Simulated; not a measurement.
# A field across three layers of puckered SnSe

Three layers of puckered SnSe in a weak electric field along the normal (PBE-D3(BJ) in the unnamed code), with the atoms held in place. The curve is the change of the local field over that of the applied one, averaged over planes and then over 2.8 Å along z; ticks mark the 6 atomic layers.

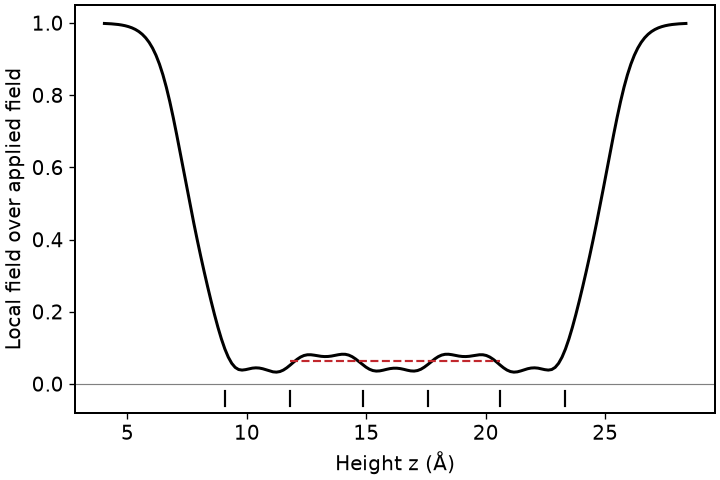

At the edges of the plot the field comes close to the applied one. In the middle it averages 0.06 of the applied field (dashed), whose inverse, about 16, is a rough figure for the permittivity of the interior across the layers, from the electrons alone since the atoms are held. It isn't uniform: in the inner half of that range it swings between 0.04 and 0.08. Whether such a sheet can be made isn't tested here.

Unless a measurement is named, the values are calculated.

Wall times in the study that this comes from, which may hold more runs than are used here (unnamed code, PBE-D3(BJ), SnSe, 12 atoms, k-mesh 10×10×1, cutoff 420 eV), all on 4 threads of Arm Neoverse V1, shared host:

| run | runs | wall time |
| --- | --- | --- |
| SCF, bands and DOS | 1 | 3.8 min |
| SCF and bands | 10 | 4.2 to 4.5 min each |
